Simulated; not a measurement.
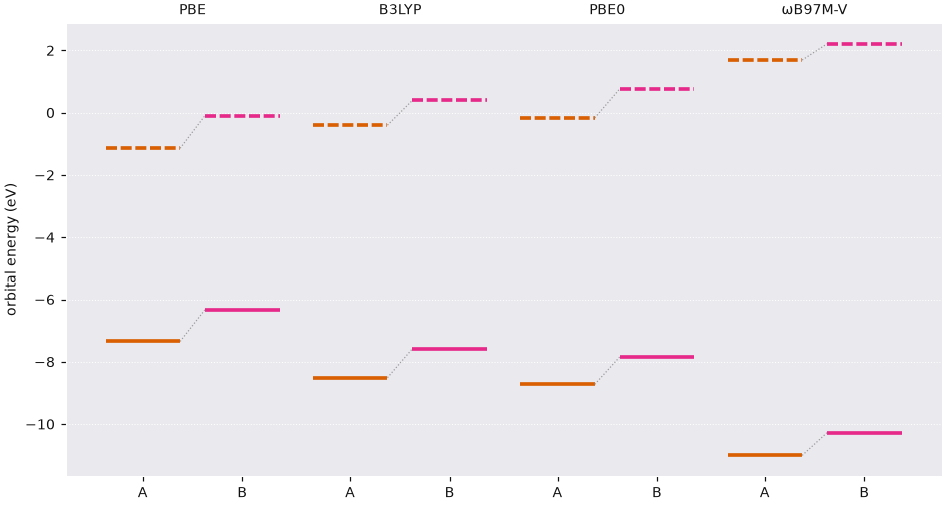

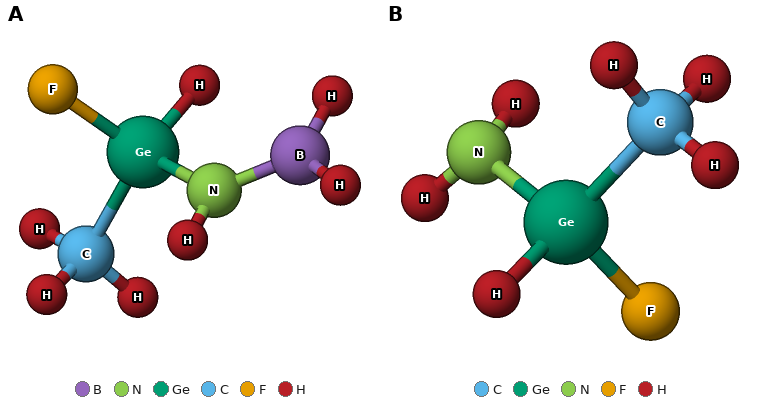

One change: A, CH₇BFGeN (SMILES B[NH][Ge@@H]([CH3])[F]), becomes B, CH₆FGeN (SMILES [CH3][Ge@@H]([NH2])[F]). BH₂ on N is replaced by H. HOMO (solid) and LUMO (dashed) computed in def2-TZVPP at PBE0-D4/def2-TZVP geometries, both minima by their frequencies, gas phase. Empty levels above zero depend strongly on the basis.

What does the change do to HOMO and LUMO?

Answer. PBE: the HOMO rises by 1.02 eV, the LUMO rises by 1.05 eV, and the separation goes from 6.20 to 6.24 eV. B3LYP: the HOMO rises by 0.93 eV, the LUMO rises by 0.79 eV, and the separation goes from 8.11 to 7.98 eV. PBE0: the HOMO rises by 0.88 eV, the LUMO rises by 0.93 eV, and the separation goes from 8.56 to 8.61 eV. ωB97M-V: the HOMO rises by 0.73 eV, the LUMO rises by 0.52 eV, and the separation goes from 12.70 to 12.49 eV.

Do the functionals agree on the effect?

Answer. They agree on the direction for both levels; the HOMO shift lies between 0.73 and 1.02 eV and the LUMO shift between 0.52 and 1.05 eV, while the separations themselves differ by up to 6.5 eV between functionals.

Caveats: one conformer of each flexible molecule.
